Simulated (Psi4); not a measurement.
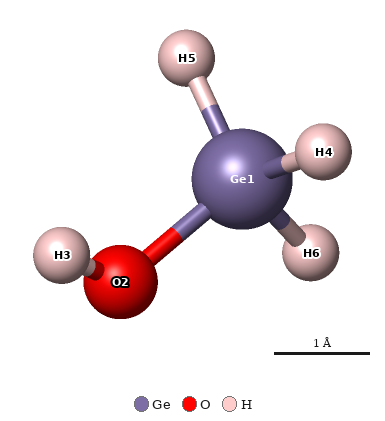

The structure (ball-and-stick view, seen at a tilt; atoms are numbered from 1 in the order of the input). Sticks mark near contacts.

**GeH4O: single-point calculation**

System: GeH4O (Ge(OH)H3).
Method: CCD/def2-SVP, RHF, sfX2C (Psi4 1.11).

The geometry comes from this level: GFN2-xTB.

## Input file (job.py)
```python
import psi4

psi4.set_memory(1600000000)
psi4.set_num_threads(1)
psi4.set_output_file('output.dat', False)

m = psi4.geometry("""
0 1
Ge    -0.061950    -0.118590    -0.433490
O     -0.067510    -0.102540     1.300730
H      0.339500     0.634930     1.749270
H      1.355280    -0.118780    -0.929990
H     -0.788330     1.089860    -0.945730
H     -0.777000    -1.384870    -0.740790
units angstrom
symmetry c1
no_reorient
no_com
""")

options = {'reference': 'rhf', 'cc_type': 'cd', 'scf_type': 'cd', 'print': 2, 'relativistic': 'x2c'}
psi4.set_options(options)

e_tot = psi4.energy('ccd/def2-SVP')
print(f'total energy {e_tot:.8f} hartree = {e_tot * 27.211386:.5f} eV')
for k, v in sorted(psi4.core.scalar_variables().items()):
    print(f'{k:45s} {v:18.10f}')
```

Hardware: 1 thread of AMD EPYC (Zen 3), 64 GiB of memory available, shared host.

Launch command:
```bash
python job.py
```

## The program's output
```
Psi4 1.11 release

Relativistic analytic gradients are not implemented yet, re-routing to finite differences.

   => Loading Basis Set <=

    Name: DEF2-SVP
    Role: ORBITAL
    Keyword: BASIS

         ---------------------------------------------------------
                                   SCF
                              RHF Reference
                        1 Threads,   1525 MiB Core
         ---------------------------------------------------------

  ==> Geometry <==

    Molecular point group: c1
    Full point group: C1

    Geometry (in Angstrom), charge = 0, multiplicity = 1:

       Center              X                  Y                   Z               Mass
    ------------   -----------------  -----------------  -----------------  -----------------
         GE          -0.061950000000    -0.118590000000    -0.433490000000    73.921177761000
         O           -0.067510000000    -0.102540000000     1.300730000000    15.994914619570
         H            0.339500000000     0.634930000000     1.749270000000     1.007825032230
         H            1.355280000000    -0.118780000000    -0.929990000000     1.007825032230
         H           -0.788330000000     1.089860000000    -0.945730000000     1.007825032230
         H           -0.777000000000    -1.384870000000    -0.740790000000     1.007825032230

  Running in c1 symmetry.

  Rotational constants: A =      2.08700  B =      0.33950  C =      0.32652 [cm^-1]
  Rotational constants: A =  62566.81078  B =  10178.02954  C =   9788.91604 [MHz]
  Nuclear repulsion =  129.770592033394195

  Charge       = 0
  Multiplicity = 1
  Electrons    = 44
  Nalpha       = 22
  Nbeta        = 22

  ==> Algorithm <==

  SCF Algorithm Type is CD.
  DIIS enabled.
  MOM disabled.
  Fractional occupation disabled.
  Guess Type is SAD.
  Energy threshold   = 1.00e-08
  Density threshold  = 1.00e-08
  Integral threshold = 1.00e-12

  ==> Primary Basis <==

  -AO BASIS SET INFORMATION:
    Name                   = DEF2-SVP
    Blend                  = DEF2-SVP
    Total number of shells = 30
    Number of primitives   = 62
    Number of AO           = 70
    Number of SO           = 66
    Maximum AM             = 2
    Spherical Harmonics    = TRUE

  -Contraction Scheme:
    Atom   Type   All Primitives // Shells:
   ------ ------ --------------------------
       1    GE     14s 10p 6d // 5s 4p 3d
       2     O     7s 4p 1d // 3s 2p 1d
       3     H     4s 1p // 2s 1p
       4     H     4s 1p // 2s 1p
       5     H     4s 1p // 2s 1p
       6     H     4s 1p // 2s 1p

   => Loading Basis Set <=

    Name: (DEF2-SVP AUX)
    Role: DECON
    Keyword: BASIS_RELATIVISTIC

  ==> Integral Setup <==

  ==> CDJK: Cholesky-decomposed J/K Matrices <==

    J tasked:                     Yes
    K tasked:                     Yes
    wK tasked:                     No
    Integrals threads:              1
    Memory [MiB]:                1144
    Algorithm:                   Core
    Integral Cache:              SAVE
    Schwarz Cutoff:             1E-12
    Cholesky tolerance:      1.00E-04
    No. Cholesky vectors:         325

 OEINTS: Using relativistic (X2C) overlap, kinetic, and potential integrals.
         ------------------------------------------------------------
         Spin-Free X2C Integrals at the One-Electron Level (SFX2C-1e)
         ------------------------------------------------------------

  ==> X2C Options <==

    Computational Basis: DEF2-SVP
    X2C Basis: (DEF2-SVP AUX)
    The X2C Hamiltonian will be computed in the X2C Basis

    Comparing only 66 out of 126 elements of H_Dirac

    The 1-norm of |H_X2C - H_Dirac| is: 388.406192302108

    WARNING: The X2C and Dirac Hamiltonians have substatially different eigenvalues!
             This is probably caused by the recontraction of the basis set.

  Minimum eigenvalue in the overlap matrix is 1.6178294072E-02.
  Reciprocal condition number of the overlap matrix is 3.8293427164E-03.
    Using symmetric orthogonalization.

  ==> Pre-Iterations <==

  SCF Guess: Superposition of Atomic Densities via on-the-fly atomic UHF (no occupation information).

   -------------------------
    Irrep   Nso     Nmo
   -------------------------
     A         66      66
   -------------------------
    Total      66      66
   -------------------------

  ==> Iterations <==

                        Total Energy        Delta E     RMS |[F,P]|

   @RHF iter SAD: -2165.26723642934439   -2.16527e+03   0.00000e+00
   @RHF iter   1: -2168.34340931318229   -3.07617e+00   3.17381e-02 ADIIS/DIIS
   @RHF iter   2: -2168.97072719942798   -6.27318e-01   2.48480e-02 ADIIS/DIIS
   @RHF iter   3: -2169.41052719197251   -4.39800e-01   2.20515e-03 ADIIS/DIIS
   @RHF iter   4: -2169.41579728904480   -5.27010e-03   2.90821e-04 ADIIS/DIIS
   @RHF iter   5: -2169.41601509488873   -2.17806e-04   1.20800e-04 ADIIS/DIIS
   @RHF iter   6: -2169.41605368008550   -3.85852e-05   2.62161e-05 DIIS
   @RHF iter   7: -2169.41605740258046   -3.72249e-06   6.74783e-06 DIIS
   @RHF iter   8: -2169.41605769438866   -2.91808e-07   1.33360e-06 DIIS
   @RHF iter   9: -2169.41605770508977   -1.07011e-08   1.91785e-07 DIIS
   @RHF iter  10: -2169.41605770532351   -2.33740e-10   3.29261e-08 DIIS
   @RHF iter  11: -2169.41605770532624   -2.72848e-12   5.96425e-09 DIIS
  Energy and wave function converged.

  ==> Post-Iterations <==

    Orbital Energies [Eh]
    ---------------------

    Doubly Occupied:

       1A   -409.927576     2A    -53.401750     3A    -46.769530
       4A    -46.769370     5A    -46.769322     6A    -20.550302
       7A     -7.374509     8A     -5.244887     9A     -5.243162
      10A     -5.242944    11A     -1.636988    12A     -1.629794
      13A     -1.629112    14A     -1.624398    15A     -1.624175
      16A     -1.293756    17A     -0.765152    18A     -0.635663
      19A     -0.535765    20A     -0.525217    21A     -0.467295
      22A     -0.446236

    Virtual:

      23A      0.139934    24A      0.203572    25A      0.213695
      26A      0.216473    27A      0.240497    28A      0.331176
      29A      0.426956    30A      0.430218    31A      0.564931
      32A      0.571464    33A      0.584854    34A      0.639634
      35A      0.644494    36A      0.736658    37A      0.908255
      38A      1.047173    39A      1.110578    40A      1.127391
      41A      1.320055    42A      1.334113    43A      1.428700
      44A      1.523089    45A      1.617928    46A      1.683753
      47A      1.769188    48A      1.863781    49A      1.872843
      50A      2.007359    51A      2.036620    52A      2.094193
      53A      2.178587    54A      2.181474    55A      2.219272
      56A      2.590493    57A      2.771464    58A      2.785087
      59A      2.835007    60A      3.089917    61A      3.135561
      62A      3.142606    63A      3.269803    64A      3.367893
      65A      3.628079    66A      4.125678

    Final Occupation by Irrep:
              A
    DOCC [    22 ]
    NA   [    22 ]
    NB   [    22 ]

  @RHF Final Energy: -2169.41605770532624

   => Energetics <=

    Nuclear Repulsion Energy =            129.7705920333941947
    One-Electron Energy =               -3278.1594974210192959
    Two-Electron Energy =                 978.9728476822988341
    Total Energy =                      -2169.4160577053262386

Computation Completed

Properties will be evaluated at   0.000000,   0.000000,   0.000000 [a0]

Properties computed using the SCF density matrix

 Multipole Moments:

 ------------------------------------------------------------------------------------
     Multipole            Electronic (a.u.)      Nuclear  (a.u.)        Total (a.u.)
 ------------------------------------------------------------------------------------

 L = 1.  Multiply by 2.5417464519 to convert [e a0] to [Debye]
 Dipole X            :          4.7990285           -4.5221713            0.2768572
 Dipole Y            :          8.7944605           -8.3035700            0.4908905
 Dipole Z            :          7.8800095           -8.1883345           -0.3083250
 Magnitude           :                                                    0.6424077

 ------------------------------------------------------------------------------------

	total time  =          3 seconds =       0.05 minutes

  Module DFOCC Options:
  ----------------------------------------------------------------------------
  ACTIVE                        => (empty)
  BASIS_RELATIVISTIC            => (empty)
  BENCH                         => (empty)
  CC_DIIS_MAX_VECS              => (empty)
  CC_DIIS_MIN_VECS              => (empty)
  CC_LAMBDA                     => (empty)
  CC_MAXITER                    => (empty)
  CC_TYPE                       => CD              !
  CHOLESKY                      => TRUE            !
  CHOLESKY_TOLERANCE            => (empty)
  CI_TYPE                       => (empty)
  COMPUT_S2                     => (empty)
  CUBEPROP_BASIS_FUNCTIONS      => (empty)
  CUBEPROP_FILEPATH             => (empty)
  CUBEPROP_ISOCONTOUR_THRESHOLD => (empty)
  CUBEPROP_ORBITALS             => (empty)
  CUBEPROP_TASKS                => (empty)
  CUBIC_BASIS_TOLERANCE         => (empty)
  CUBIC_BLOCK_MAX_POINTS        => (empty)
  CUBIC_GRID_OVERAGE            => (empty)
  CUBIC_GRID_SPACING            => (empty)
  CUTOFF                        => (empty)
  DDX                           => (empty)
  DEBUG                         => (empty)
  DERTYPE                       => (empty)
  DF_BASIS_CC                   => (empty)
  DIE_IF_NOT_CONVERGED          => (empty)
  DKH_ORDER                     => (empty)
  DOCC                          => (empty)
  DO_DIIS                       => (empty)
  DO_LEVEL_SHIFT                => (empty)
  DO_SCS                        => FALSE           !
  DO_SOS                        => FALSE           !
  E3_SCALE                      => (empty)
  EKT_IP                        => (empty)
  EXTERNAL_POTENTIAL_SYMMETRY   => (empty)
  E_CONVERGENCE                 => 1e-06           !
  FREEZE_CORE                   => (empty)
  FREEZE_CORE_POLICY            => (empty)
  FROZEN_DOCC                   => (empty)
  FROZEN_UOCC                   => (empty)
  HESS_TYPE                     => (empty)
  INTEGRAL_CUTOFF               => (empty)
  INTEGRAL_PACKAGE              => (empty)
  LEVEL_SHIFT                   => (empty)
  LINEQ_SOLVER                  => (empty)
  LITERAL_CFOUR                 => (empty)
  LS_THC_BASIS_TOLERANCE        => (empty)
  LS_THC_DF                     => (empty)
  LS_THC_PRUNING_SCHEME         => (empty)
  LS_THC_RADIAL_POINTS          => (empty)
  LS_THC_SPHERICAL_POINTS       => (empty)
  LS_THC_S_EPSILON              => (empty)
  LS_THC_WEIGHTS_TOLERANCE      => (empty)
  MAT_NUM_COLUMN_PRINT          => (empty)
  MAX_MOGRAD_CONVERGENCE        => (empty)
  MAX_RADIAL_MOMENT             => (empty)
  MBIS_D_CONVERGENCE            => (empty)
  MBIS_MAXITER                  => (empty)
  MBIS_PRUNING_SCHEME           => (empty)
  MBIS_RADIAL_POINTS            => (empty)
  MBIS_SPHERICAL_POINTS         => (empty)
  MOLDEN_WITH_VIRTUAL           => (empty)
  MOLDEN_WRITE                  => (empty)
  MO_DIIS_NUM_VECS              => (empty)
  MO_MAXITER                    => (empty)
  MO_STEP_MAX                   => (empty)
  MP2_AMP_TYPE                  => (empty)
  MP2_OS_SCALE                  => (empty)
  MP2_SOS_SCALE                 => (empty)
  MP2_SOS_SCALE2                => (empty)
  MP2_SS_SCALE                  => (empty)
  MP2_TYPE                      => (empty)
  MP_TYPE                       => (empty)
  NAT_ORBS                      => FALSE           !
  NUM_FROZEN_DOCC               => (empty)
  NUM_FROZEN_UOCC               => (empty)
  NUM_GPUS                      => (empty)
  OCC_ORBS_PRINT                => (empty)
  OEPROP                        => (empty)
  OO_SCALE                      => (empty)
  OPT_METHOD                    => (empty)
  ORBITAL_OPTIMIZER_PACKAGE     => (empty)
  ORB_OPT                       => FALSE           !
  ORB_RESP_SOLVER               => (empty)
  ORTH_TYPE                     => (empty)
  PARENT_SYMMETRY               => (empty)
  PCG_BETA_TYPE                 => (empty)
  PCG_CONVERGENCE               => (empty)
  PCG_MAXITER                   => (empty)
  PCM                           => (empty)
  PE                            => (empty)
  PPL_TYPE                      => (empty)
  PRINT                         => 2               !
  PRINT_NOONS                   => (empty)
  PROPERTIES                    => (empty)
  PROPERTIES_ORIGIN             => (empty)
  PUREAM                        => (empty)
  QCHF                          => (empty)
  QC_MODULE                     => (empty)
  RAS1                          => (empty)
  RAS2                          => (empty)
  RAS3                          => (empty)
  RAS4                          => (empty)
  READ_SCF_3INDEX               => (empty)
  REGULARIZATION                => (empty)
  REG_PARAM                     => (empty)
  RELATIVISTIC                  => X2C             !
  REMP_A                        => (empty)
  RESTRICTED_DOCC               => (empty)
  RESTRICTED_UOCC               => (empty)
  RMS_MOGRAD_CONVERGENCE        => (empty)
  R_CONVERGENCE                 => (empty)
  SCF_TYPE                      => CD              !
  SCREENING                     => (empty)
  SCS_TYPE                      => (empty)
  SOCC                          => (empty)
  SOS_TYPE                      => (empty)
  TRIPLES_IABC_TYPE             => (empty)
  WFN                           => (empty)
  WFN_TYPE                      => DF-CCD          !
  WRITER_FILE_LABEL             => (empty)
  ZORA_BASIS_TOLERANCE          => (empty)
  ZORA_NR_DEBUG                 => (empty)
  ZORA_PRUNING_SCHEME           => (empty)
  ZORA_RADIAL_POINTS            => (empty)
  ZORA_SPHERICAL_POINTS         => (empty)

	For this residual convergence, default PCG convergence is:     1.00e-07
	For this energy convergence, default residual convergence is:     3.16e-07

 ==============================================================================
 ==============================================================================
 ==============================================================================

                       CD-CCD

 ==============================================================================
 ==============================================================================
 ==============================================================================

	MO spaces...

	 FC   OCC   VIR   FV
	----------------------
	  0   22    44    0
	Reading Cholesky vectors from disk ...
	Cholesky decomposition threshold: 1.00e-04
	Number of Cholesky vectors:     325

	Total memory requirement for DF+CC int:     37.00 MB
	Memory for high mem Wabef algorithm   :     24.88 MB
	I will use the HIGH_MEM Wabef algorithm!

	Computing CD-MP2 energy ...
	=======================================================================
	Nuclear Repulsion Energy (a.u.)    :   129.77059203339419
	CD-HF Energy (a.u.)                : -2169.41605770532624
	REF Energy (a.u.)                  : -2169.41605770532624
	CD-MP2 Correlation Energy (a.u.)   :    -0.47201405286977
	CD-MP2 Total Energy (a.u.)         : -2169.88807175819602
	=======================================================================

 ==============================================================================
 ================ Performing DF-CCD iterations... =============================
 ==============================================================================

  Iter       E_corr                  DE                 T2 RMS
  ----   ----------------      ----------------       ----------
   1      -0.4635984135          0.0084156394         5.14e-05
   2      -0.4759137338         -0.0123153203         1.53e-05
   3      -0.4757935863          0.0001201475         3.62e-06
   4      -0.4758354977         -0.0000419114         7.85e-07
   5      -0.4758704659         -0.0000349682         2.17e-07
   6      -0.4758734730         -0.0000030071         4.90e-08
   7      -0.4758730312          0.0000004419         1.25e-08

 ==============================================================================
 ===================== DF-CCD ITERATIONS ARE CONVERGED ========================
 ==============================================================================

	=======================================================================
	================ CCD FINAL RESULTS ====================================
	=======================================================================
	Nuclear Repulsion Energy (a.u.)    :   129.77059203339419
	SCF Energy (a.u.)                  : -2169.41605770532624
	REF Energy (a.u.)                  : -2169.41605770532624
	CD-CCD Correlation Energy (a.u.)   :    -0.47587303117368
	CD-CCD Total Energy (a.u.)         : -2169.89193073649994
	=======================================================================

	total time  =          6 seconds =       0.10 minutes
```

## Standard output
```
total energy -2169.89193074 hartree = -59045.76691 eV
CCD CORRELATION ENERGY                             -0.4758730312
CCD DOUBLES ENERGY                                 -0.4758730312
CCD SINGLES ENERGY                                  0.0000000000
CCD TOTAL ENERGY                                -2169.8919307365
CURRENT CORRELATION ENERGY                         -0.4758730312
CURRENT ENERGY                                  -2169.8919307365
CURRENT REFERENCE ENERGY                        -2169.4160577053
DD SOLVATION ENERGY                                 0.0000000000
HF KINETIC ENERGY                                2098.7118906312
HF POTENTIAL ENERGY                             -4268.1279483365
HF TOTAL ENERGY                                 -2169.4160577053
HF VIRIAL RATIO                                     2.0336893155
MP2 CORRELATION ENERGY                             -0.4720140529
MP2 DOUBLES ENERGY                                 -0.4720140529
MP2 SINGLES ENERGY                                  0.0000000000
MP2 TOTAL ENERGY                                -2169.8880717582
NAUX (SCF)                                        325.0000000000
NUCLEAR REPULSION ENERGY                          129.7705920334
ONE-ELECTRON ENERGY                             -3278.1594974210
PCM POLARIZATION ENERGY                             0.0000000000
PE ENERGY                                           0.0000000000
SCF ITERATION ENERGY                            -2169.4160577053
SCF ITERATIONS                                     11.0000000000
SCF TOTAL ENERGY                                -2169.4160577053
SCS(N)-MP2 CORRELATION ENERGY                    2169.4160577053
SCS(N)-MP2 TOTAL ENERGY                             0.0000000000
SCS-MP2 CORRELATION ENERGY                       2169.4160577053
SCS-MP2 TOTAL ENERGY                                0.0000000000
SOS-MP2 CORRELATION ENERGY                       2169.4160577053
SOS-MP2 TOTAL ENERGY                                0.0000000000
TWO-ELECTRON ENERGY                               978.9728476823
```

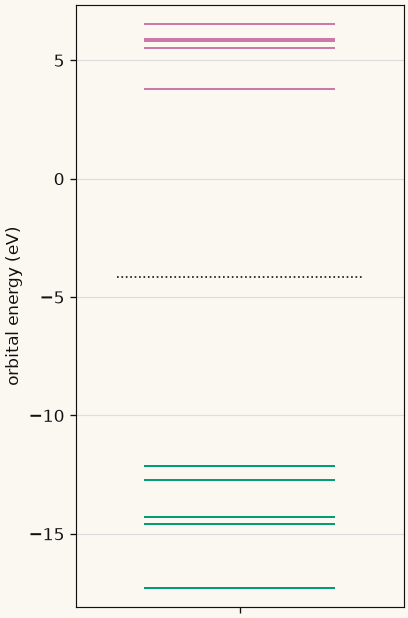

Orbital energies near the frontier (SCF reference); the dotted line parts filled from empty levels, and levels within 0.02 eV of each other stand side by side. Highest filled −12.14 eV, lowest empty 3.81 eV, 15.95 eV apart.

## Results in brief

| quantity | value |
| --- | --- |
| outcome | converged |
| total energy | −2169.891931 hartree |
| SCF energy | −2169.416058 hartree |
| MP2 energy | −2169.888072 hartree |
| correlation energy | −0.475873 hartree |
| basis functions | 66 |
| HOMO of the SCF reference | −12.14 eV |
| LUMO of the SCF reference | 3.81 eV |
| wall time | 11 s |
| peak memory | 0.23 GiB |

## Remarks

Settings chosen away from the usual ones: print set to 2.
